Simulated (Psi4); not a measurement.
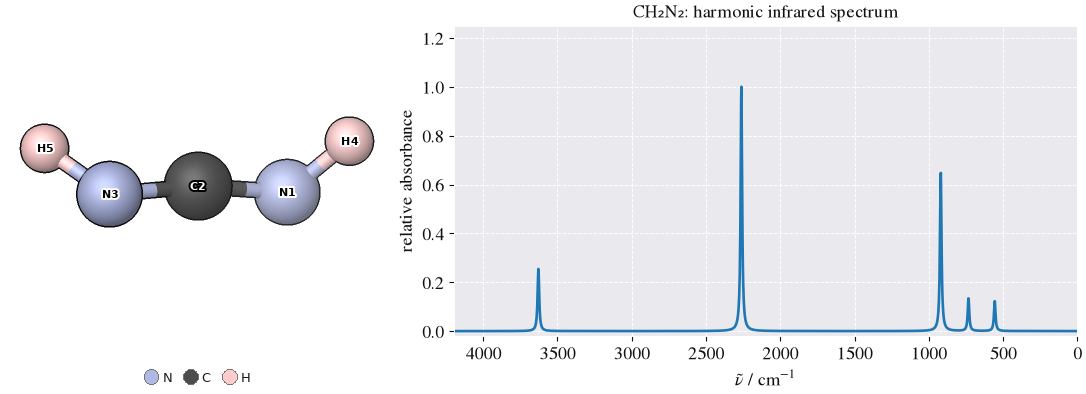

Infrared spectrum of CH₂N₂, SMILES N=C=N. Unscaled harmonic wavenumbers and double-harmonic intensities, CAM-B3LYP/cc-pVTZ (dispersion D3(BJ)), Psi4, at a geometry relaxed at this level, isolated molecule. Modes within 2 cm⁻¹ of each other count as one line, with their intensities summed. Lorentzian lines of 12 cm⁻¹ full width. Close modes add up in the curve.

Which lines are the most intense?

Answer. 2261.9 cm⁻¹ (716.7 km/mol), 919.6 cm⁻¹ (470.9 km/mol) and 3627.9 cm⁻¹ (161.2 km/mol).

List the modes.

Answer.
```tsv
cm⁻¹	km/mol
551.8	0.4
556.1	87.0
732.8	95.8
919.6 (×2)	470.9
1313.4	0.0
2261.9	716.7
3627.9	161.2
3631.6	29.9
```

Run time: the Psi4 run behind this (5 atoms in its input) took 4.4 min of wall time on one thread of Intel Xeon Platinum 8259CL (Skylake/Cascade Lake). The host was shared, so the time is rough.
